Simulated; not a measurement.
**Run report: GaSiN₃H₁₀, molecular dynamics (part 1 of 3)**

The run: molecular dynamics of GaSiN₃H₁₀. Method and program: RHF/def2-SVP.

It belongs to a series of runs on one base structure; here: dynamics from the highest image of the converged band. Figures and captions count atoms from 1; the log counts them from 0 in places.

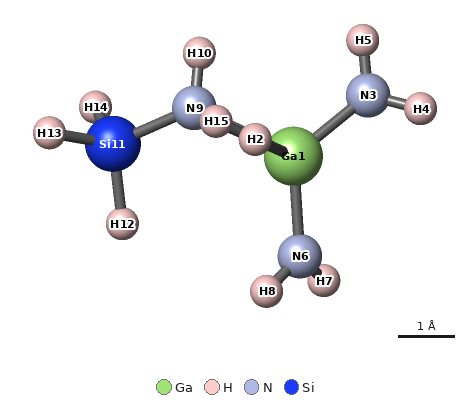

The starting structure (ball-and-stick view, seen at a tilt; atoms are numbered from 1 in the order of the input). Sticks mark near contacts. Bond lengths as drawn: Ga–H 1.88 to 1.89 Å, Ga–N 1.83 to 2.01 Å, H–N 1.00 to 1.01 Å, H–Si 1.48 Å and N–Si 1.75 Å.

### The input
```yaml
crystal:
  periodic: [false, false, false]
  atoms:
    - { symbol: Ga, position_ang: [0.112773, 0.369041, -0.400114] }
    - { symbol: H, position_ang: [-0.303088, 0.15804, 1.426704] }
    - { symbol: "N", position_ang: [1.758178, -0.236303, -0.927771] }
    - { symbol: H, position_ang: [1.871492, -1.183662, -1.235331] }
    - { symbol: H, position_ang: [2.609143, 0.09032, -0.513033] }
    - { symbol: "N", position_ang: [-1.414444, -0.078427, -1.294849] }
    - { symbol: H, position_ang: [-1.448856, -0.154733, -2.292531] }
    - { symbol: H, position_ang: [-2.33387, 0.037525, -0.917844] }
    - { symbol: "N", position_ang: [0.232181, 2.180152, 0.471521] }
    - { symbol: H, position_ang: [1.186292, 2.414648, 0.702497] }
    - { symbol: Si, position_ang: [-0.765558, 3.599518, 0.21685] }
    - { symbol: H, position_ang: [-1.931823, 3.226468, -0.612283] }
    - { symbol: H, position_ang: [-1.260115, 4.154021, 1.500991] }
    - { symbol: H, position_ang: [0.009299, 4.662347, -0.468636] }
    - { symbol: H, position_ang: [-0.133502, 1.156243, 1.285328] }
basis:
  gaussian: { orbitals: def2-SVP }
hamiltonian:
  xc: hf
md:
  timestep: 0.5
  n_steps: 200
  ensemble: nve
  temperature: 100.0
  initial_velocities: maxwell_boltzmann
  seed: 7136
```

Hardware: 4 threads of Arm Neoverse V1, 24 GiB of memory available, shared host.

Command:
```bash
dft run input.yaml --threads 4 --pin off --max-ram 5120MiB --backend cpu --events-out ev --progress --plain --runs-dir out
```

### Output
```
Engine: dft, aarch64-unknown-linux-gnu
Functional definition: HF
  exchange = exact_x
  correlation = 0
1540 factors; integrals over basis functions are off by at most 5.2e-4 eV
mean field evaluation 1: about -64781.1059 eV, gradient 5.0e1 eV
mean field evaluation 2: about -64781.1731 eV, gradient 5.0e1 eV
mean field evaluation 4: about -64786.7747 eV, gradient 3.8e0 eV
mean field evaluation 8: about -64786.8303 eV, gradient 2.7e-4 eV
mean field -64786.83026127 eV, -2380.8720980108 hartree, gradient 1.5e-5 eV, S^2 0.000000; 0 other end points of the search recorded, 0 dependent functions left out
the calculation of the forces begins
reference -64786.83026127 eV, -2380.8720980108 hartree; 38, 38 occupied and 104, 104 virtual orbitals, 1540 factors
md step     0: t =     0.00 fs  T =   100.0 K  F+E_penalty+E_count = -64786.83026127 eV  E_kin = 0.168038 eV  conserved = -64786.66222327 eV  (33 SCF iters)
these checks for a lower state are left out or cut short: starts, cluster_reference, orbital_swaps, neighbouring_geometries, increment
1540 factors; integrals over basis functions are off by at most 5.4e-4 eV
mean field evaluation 16: about -64786.8267 eV, gradient 1.1e-5 eV
mean field -64786.82673881 eV, -2380.8719685627 hartree, gradient 1.4e-5 eV, S^2 0.000000; 0 other end points of the search recorded, 0 dependent functions left out
the calculation of the forces begins
reference -64786.82673881 eV, -2380.8719685627 hartree; 38, 38 occupied and 104, 104 virtual orbitals, 1540 factors
md step     1: t =     0.50 fs  T =    98.0 K  F+E_penalty+E_count = -64786.82673881 eV  E_kin = 0.164624 eV  conserved = -64786.66211436 eV  (28 SCF iters)
[... from here on the SCF iterations and repeated set-up lines of each step are left out, up to the last step ...]
md step     2: t =     1.00 fs  T =    92.9 K  F+E_penalty+E_count = -64786.81804205 eV  E_kin = 0.156163 eV  conserved = -64786.66187864 eV  (28 SCF iters)
md step     3: t =     1.50 fs  T =    87.0 K  F+E_penalty+E_count = -64786.80780806 eV  E_kin = 0.146187 eV  conserved = -64786.66162123 eV  (27 SCF iters)
md step     4: t =     2.00 fs  T =    82.5 K  F+E_penalty+E_count = -64786.80003865 eV  E_kin = 0.138593 eV  conserved = -64786.66144560 eV  (27 SCF iters)
md step     5: t =     2.50 fs  T =    81.0 K  F+E_penalty+E_count = -64786.79749073 eV  E_kin = 0.136083 eV  conserved = -64786.66140753 eV  (27 SCF iters)
md step     6: t =     3.00 fs  T =    82.9 K  F+E_penalty+E_count = -64786.80079322 eV  E_kin = 0.139298 eV  conserved = -64786.66149484 eV  (27 SCF iters)
md step     7: t =     3.50 fs  T =    87.5 K  F+E_penalty+E_count = -64786.80863848 eV  E_kin = 0.147006 eV  conserved = -64786.66163225 eV  (27 SCF iters)
md step     8: t =     4.00 fs  T =    93.6 K  F+E_penalty+E_count = -64786.81896454 eV  E_kin = 0.157253 eV  conserved = -64786.66171152 eV  (27 SCF iters)
md step     9: t =     4.50 fs  T =   100.6 K  F+E_penalty+E_count = -64786.83064744 eV  E_kin = 0.169010 eV  conserved = -64786.66163764 eV  (33 SCF iters)
md step    10: t =     5.00 fs  T =   109.3 K  F+E_penalty+E_count = -64786.84498175 eV  E_kin = 0.183608 eV  conserved = -64786.66137408 eV  (33 SCF iters)
md step    11: t =     5.50 fs  T =   122.1 K  F+E_penalty+E_count = -64786.86622843 eV  E_kin = 0.205253 eV  conserved = -64786.66097535 eV  (33 SCF iters)
md step    12: t =     6.00 fs  T =   142.9 K  F+E_penalty+E_count = -64786.90077732 eV  E_kin = 0.240196 eV  conserved = -64786.66058178 eV  (33 SCF iters)
md step    13: t =     6.50 fs  T =   175.3 K  F+E_penalty+E_count = -64786.95503219 eV  E_kin = 0.294651 eV  conserved = -64786.66038084 eV  (33 SCF iters)
md step    14: t =     7.00 fs  T =   221.4 K  F+E_penalty+E_count = -64787.03264949 eV  E_kin = 0.372087 eV  conserved = -64786.66056283 eV  (32 SCF iters)
md step    15: t =     7.50 fs  T =   280.0 K  F+E_penalty+E_count = -64787.13182385 eV  E_kin = 0.470515 eV  conserved = -64786.66130853 eV  (32 SCF iters)
md step    16: t =     8.00 fs  T =   345.2 K  F+E_penalty+E_count = -64787.24289793 eV  E_kin = 0.580134 eV  conserved = -64786.66276404 eV  (32 SCF iters)
md step    17: t =     8.50 fs  T =   405.8 K  F+E_penalty+E_count = -64787.34680332 eV  E_kin = 0.681948 eV  conserved = -64786.66485582 eV  (31 SCF iters)
md step    18: t =     9.00 fs  T =   446.5 K  F+E_penalty+E_count = -64787.41713820 eV  E_kin = 0.750298 eV  conserved = -64786.66684003 eV  (32 SCF iters)
md step    19: t =     9.50 fs  T =   455.2 K  F+E_penalty+E_count = -64787.43198890 eV  E_kin = 0.764987 eV  conserved = -64786.66700226 eV  (32 SCF iters)
md step    20: t =    10.00 fs  T =   436.9 K  F+E_penalty+E_count = -64787.39803849 eV  E_kin = 0.734215 eV  conserved = -64786.66382354 eV  (32 SCF iters)
md step    21: t =    10.50 fs  T =   422.0 K  F+E_penalty+E_count = -64787.36812907 eV  E_kin = 0.709090 eV  conserved = -64786.65903952 eV  (36 SCF iters)
md step    22: t =    11.00 fs  T =   449.0 K  F+E_penalty+E_count = -64787.41227264 eV  E_kin = 0.754442 eV  conserved = -64786.65783077 eV  (32 SCF iters)
md step    23: t =    11.50 fs  T =   526.4 K  F+E_penalty+E_count = -64787.54671960 eV  E_kin = 0.884602 eV  conserved = -64786.66211804 eV  (32 SCF iters)
md step    24: t =    12.00 fs  T =   620.0 K  F+E_penalty+E_count = -64787.70935510 eV  E_kin = 1.041902 eV  conserved = -64786.66745342 eV  (32 SCF iters)
md step    25: t =    12.50 fs  T =   684.4 K  F+E_penalty+E_count = -64787.81961144 eV  E_kin = 1.150019 eV  conserved = -64786.66959269 eV  (32 SCF iters)
md step    26: t =    13.00 fs  T =   697.2 K  F+E_penalty+E_count = -64787.84003134 eV  E_kin = 1.171555 eV  conserved = -64786.66847680 eV  (32 SCF iters)
md step    27: t =    13.50 fs  T =   664.2 K  F+E_penalty+E_count = -64787.78206108 eV  E_kin = 1.116116 eV  conserved = -64786.66594512 eV  (32 SCF iters)
md step    28: t =    14.00 fs  T =   605.8 K  F+E_penalty+E_count = -64787.68136793 eV  E_kin = 1.017962 eV  conserved = -64786.66340571 eV  (32 SCF iters)
md step    29: t =    14.50 fs  T =   544.4 K  F+E_penalty+E_count = -64787.57619894 eV  E_kin = 0.914730 eV  conserved = -64786.66146894 eV  (31 SCF iters)
md step    30: t =    15.00 fs  T =   497.8 K  F+E_penalty+E_count = -64787.49677405 eV  E_kin = 0.836475 eV  conserved = -64786.66029944 eV  (33 SCF iters)
md step    31: t =    15.50 fs  T =   477.2 K  F+E_penalty+E_count = -64787.46173649 eV  E_kin = 0.801847 eV  conserved = -64786.65988942 eV  (32 SCF iters)
md step    32: t =    16.00 fs  T =   486.5 K  F+E_penalty+E_count = -64787.47774324 eV  E_kin = 0.817576 eV  conserved = -64786.66016766 eV  (33 SCF iters)
md step    33: t =    16.50 fs  T =   523.2 K  F+E_penalty+E_count = -64787.54032835 eV  E_kin = 0.879253 eV  conserved = -64786.66107508 eV  (33 SCF iters)
md step    34: t =    17.00 fs  T =   578.6 K  F+E_penalty+E_count = -64787.63488413 eV  E_kin = 0.972267 eV  conserved = -64786.66261698 eV  (32 SCF iters)
md step    35: t =    17.50 fs  T =   638.1 K  F+E_penalty+E_count = -64787.73705039 eV  E_kin = 1.072234 eV  conserved = -64786.66481684 eV  (32 SCF iters)
md step    36: t =    18.00 fs  T =   682.0 K  F+E_penalty+E_count = -64787.81344215 eV  E_kin = 1.146016 eV  conserved = -64786.66742590 eV  (32 SCF iters)
md step    37: t =    18.50 fs  T =   689.0 K  F+E_penalty+E_count = -64787.82721546 eV  E_kin = 1.157864 eV  conserved = -64786.66935188 eV  (32 SCF iters)
md step    38: t =    19.00 fs  T =   647.4 K  F+E_penalty+E_count = -64787.75622689 eV  E_kin = 1.087820 eV  conserved = -64786.66840671 eV  (32 SCF iters)
md step    39: t =    19.50 fs  T =   572.1 K  F+E_penalty+E_count = -64787.62444289 eV  E_kin = 0.961288 eV  conserved = -64786.66315482 eV  (33 SCF iters)
md step    40: t =    20.00 fs  T =   511.6 K  F+E_penalty+E_count = -64787.51659722 eV  E_kin = 0.859659 eV  conserved = -64786.65693793 eV  (34 SCF iters)
md step    41: t =    20.50 fs  T =   516.5 K  F+E_penalty+E_count = -64787.52457066 eV  E_kin = 0.867987 eV  conserved = -64786.65658329 eV  (34 SCF iters)
md step    42: t =    21.00 fs  T =   589.5 K  F+E_penalty+E_count = -64787.65325515 eV  E_kin = 0.990574 eV  conserved = -64786.66268097 eV  (34 SCF iters)
md step    43: t =    21.50 fs  T =   681.0 K  F+E_penalty+E_count = -64787.81289900 eV  E_kin = 1.144387 eV  conserved = -64786.66851184 eV  (32 SCF iters)
md step    44: t =    22.00 fs  T =   738.7 K  F+E_penalty+E_count = -64787.91114764 eV  E_kin = 1.241268 eV  conserved = -64786.66987941 eV  (34 SCF iters)
md step    45: t =    22.50 fs  T =   743.9 K  F+E_penalty+E_count = -64787.91792003 eV  E_kin = 1.250064 eV  conserved = -64786.66785582 eV  (32 SCF iters)
md step    46: t =    23.00 fs  T =   709.2 K  F+E_penalty+E_count = -64787.85651590 eV  E_kin = 1.191651 eV  conserved = -64786.66486492 eV  (32 SCF iters)
md step    47: t =    23.50 fs  T =   658.7 K  F+E_penalty+E_count = -64787.76928027 eV  E_kin = 1.106931 eV  conserved = -64786.66234948 eV  (32 SCF iters)
md step    48: t =    24.00 fs  T =   615.1 K  F+E_penalty+E_count = -64787.69428454 eV  E_kin = 1.033531 eV  conserved = -64786.66075382 eV  (33 SCF iters)
md step    49: t =    24.50 fs  T =   593.1 K  F+E_penalty+E_count = -64787.65672162 eV  E_kin = 0.996688 eV  conserved = -64786.66003394 eV  (33 SCF iters)
md step    50: t =    25.00 fs  T =   600.1 K  F+E_penalty+E_count = -64787.66839833 eV  E_kin = 1.008388 eV  conserved = -64786.66000998 eV  (33 SCF iters)
md step    51: t =    25.50 fs  T =   636.4 K  F+E_penalty+E_count = -64787.72992663 eV  E_kin = 1.069373 eV  conserved = -64786.66055380 eV  (33 SCF iters)
md step    52: t =    26.00 fs  T =   696.8 K  F+E_penalty+E_count = -64787.83255064 eV  E_kin = 1.170876 eV  conserved = -64786.66167505 eV  (33 SCF iters)
md step    53: t =    26.50 fs  T =   770.5 K  F+E_penalty+E_count = -64787.95824599 eV  E_kin = 1.294760 eV  conserved = -64786.66348646 eV  (32 SCF iters)
md step    54: t =    27.00 fs  T =   840.7 K  F+E_penalty+E_count = -64788.07872218 eV  E_kin = 1.412749 eV  conserved = -64786.66597309 eV  (31 SCF iters)
md step    55: t =    27.50 fs  T =   885.8 K  F+E_penalty+E_count = -64788.15696668 eV  E_kin = 1.488465 eV  conserved = -64786.66850193 eV  (32 SCF iters)
md step    56: t =    28.00 fs  T =   886.2 K  F+E_penalty+E_count = -64788.15841171 eV  E_kin = 1.489074 eV  conserved = -64786.66933760 eV  (32 SCF iters)
md step    57: t =    28.50 fs  T =   839.5 K  F+E_penalty+E_count = -64788.07710484 eV  E_kin = 1.410716 eV  conserved = -64786.66638856 eV  (32 SCF iters)
md step    58: t =    29.00 fs  T =   775.0 K  F+E_penalty+E_count = -64787.96272431 eV  E_kin = 1.302256 eV  conserved = -64786.66046811 eV  (32 SCF iters)
md step    59: t =    29.50 fs  T =   741.4 K  F+E_penalty+E_count = -64787.90310223 eV  E_kin = 1.245917 eV  conserved = -64786.65718480 eV  (33 SCF iters)
md step    60: t =    30.00 fs  T =   764.4 K  F+E_penalty+E_count = -64787.94496108 eV  E_kin = 1.284559 eV  conserved = -64786.66040226 eV  (33 SCF iters)
md step    61: t =    30.50 fs  T =   819.1 K  F+E_penalty+E_count = -64788.04254177 eV  E_kin = 1.376414 eV  conserved = -64786.66612789 eV  (32 SCF iters)
md step    62: t =    31.00 fs  T =   857.9 K  F+E_penalty+E_count = -64788.11049287 eV  E_kin = 1.441640 eV  conserved = -64786.66885280 eV  (31 SCF iters)
md step    63: t =    31.50 fs  T =   853.5 K  F+E_penalty+E_count = -64788.10211411 eV  E_kin = 1.434256 eV  conserved = -64786.66785791 eV  (32 SCF iters)
md step    64: t =    32.00 fs  T =   809.6 K  F+E_penalty+E_count = -64788.02566583 eV  E_kin = 1.360426 eV  conserved = -64786.66523997 eV  (32 SCF iters)
md step    65: t =    32.50 fs  T =   746.5 K  F+E_penalty+E_count = -64787.91714104 eV  E_kin = 1.254406 eV  conserved = -64786.66273492 eV  (32 SCF iters)
md step    66: t =    33.00 fs  T =   686.0 K  F+E_penalty+E_count = -64787.81381451 eV  E_kin = 1.152797 eV  conserved = -64786.66101774 eV  (34 SCF iters)
md step    67: t =    33.50 fs  T =   644.1 K  F+E_penalty+E_count = -64787.74244394 eV  E_kin = 1.082327 eV  conserved = -64786.66011661 eV  (33 SCF iters)
md step    68: t =    34.00 fs  T =   629.4 K  F+E_penalty+E_count = -64787.71755347 eV  E_kin = 1.057678 eV  conserved = -64786.65987579 eV  (33 SCF iters)
md step    69: t =    34.50 fs  T =   644.4 K  F+E_penalty+E_count = -64787.74312722 eV  E_kin = 1.082918 eV  conserved = -64786.66020960 eV  (33 SCF iters)
md step    70: t =    35.00 fs  T =   685.9 K  F+E_penalty+E_count = -64787.81373030 eV  E_kin = 1.152541 eV  conserved = -64786.66118975 eV  (33 SCF iters)
md step    71: t =    35.50 fs  T =   744.3 K  F+E_penalty+E_count = -64787.91366227 eV  E_kin = 1.250674 eV  conserved = -64786.66298786 eV  (32 SCF iters)
md step    72: t =    36.00 fs  T =   803.1 K  F+E_penalty+E_count = -64788.01514511 eV  E_kin = 1.349531 eV  conserved = -64786.66561437 eV  (32 SCF iters)
md step    73: t =    36.50 fs  T =   839.9 K  F+E_penalty+E_count = -64788.07968087 eV  E_kin = 1.411272 eV  conserved = -64786.66840873 eV  (32 SCF iters)
md step    74: t =    37.00 fs  T =   833.6 K  F+E_penalty+E_count = -64788.07024618 eV  E_kin = 1.400792 eV  conserved = -64786.66945371 eV  (32 SCF iters)
md step    75: t =    37.50 fs  T =   782.1 K  F+E_penalty+E_count = -64787.98062736 eV  E_kin = 1.314277 eV  conserved = -64786.66634987 eV  (32 SCF iters)
md step    76: t =    38.00 fs  T =   718.1 K  F+E_penalty+E_count = -64787.86655091 eV  E_kin = 1.206663 eV  conserved = -64786.65988813 eV  (33 SCF iters)
md step    77: t =    38.50 fs  T =   696.4 K  F+E_penalty+E_count = -64787.82661633 eV  E_kin = 1.170211 eV  conserved = -64786.65640548 eV  (34 SCF iters)
md step    78: t =    39.00 fs  T =   744.4 K  F+E_penalty+E_count = -64787.91119201 eV  E_kin = 1.250906 eV  conserved = -64786.66028615 eV  (34 SCF iters)
md step    79: t =    39.50 fs  T =   831.4 K  F+E_penalty+E_count = -64788.06384220 eV  E_kin = 1.397029 eV  conserved = -64786.66681312 eV  (31 SCF iters)
md step    80: t =    40.00 fs  T =   901.6 K  F+E_penalty+E_count = -64788.18473934 eV  E_kin = 1.514964 eV  conserved = -64786.66977501 eV  (32 SCF iters)
md step    81: t =    40.50 fs  T =   923.4 K  F+E_penalty+E_count = -64788.22030575 eV  E_kin = 1.551680 eV  conserved = -64786.66862542 eV  (32 SCF iters)
md step    82: t =    41.00 fs  T =   900.3 K  F+E_penalty+E_count = -64788.17864570 eV  E_kin = 1.512809 eV  conserved = -64786.66583665 eV  (31 SCF iters)
md step    83: t =    41.50 fs  T =   853.2 K  F+E_penalty+E_count = -64788.09702247 eV  E_kin = 1.433746 eV  conserved = -64786.66327614 eV  (31 SCF iters)
md step    84: t =    42.00 fs  T =   804.3 K  F+E_penalty+E_count = -64788.01307719 eV  E_kin = 1.351526 eV  conserved = -64786.66155079 eV  (32 SCF iters)
md step    85: t =    42.50 fs  T =   769.5 K  F+E_penalty+E_count = -64787.95358013 eV  E_kin = 1.292973 eV  conserved = -64786.66060747 eV  (32 SCF iters)
md step    86: t =    43.00 fs  T =   757.8 K  F+E_penalty+E_count = -64787.93374233 eV  E_kin = 1.273476 eV  conserved = -64786.66026670 eV  (32 SCF iters)
md step    87: t =    43.50 fs  T =   772.9 K  F+E_penalty+E_count = -64787.95919962 eV  E_kin = 1.298728 eV  conserved = -64786.66047127 eV  (33 SCF iters)
md step    88: t =    44.00 fs  T =   812.5 K  F+E_penalty+E_count = -64788.02666050 eV  E_kin = 1.365323 eV  conserved = -64786.66133740 eV  (37 SCF iters)
```

Run time: the run behind this (15 atoms in its input) took 6.7 min (wall time) on 4 threads of Arm Neoverse V1. The machine was shared, and the program was a development build.
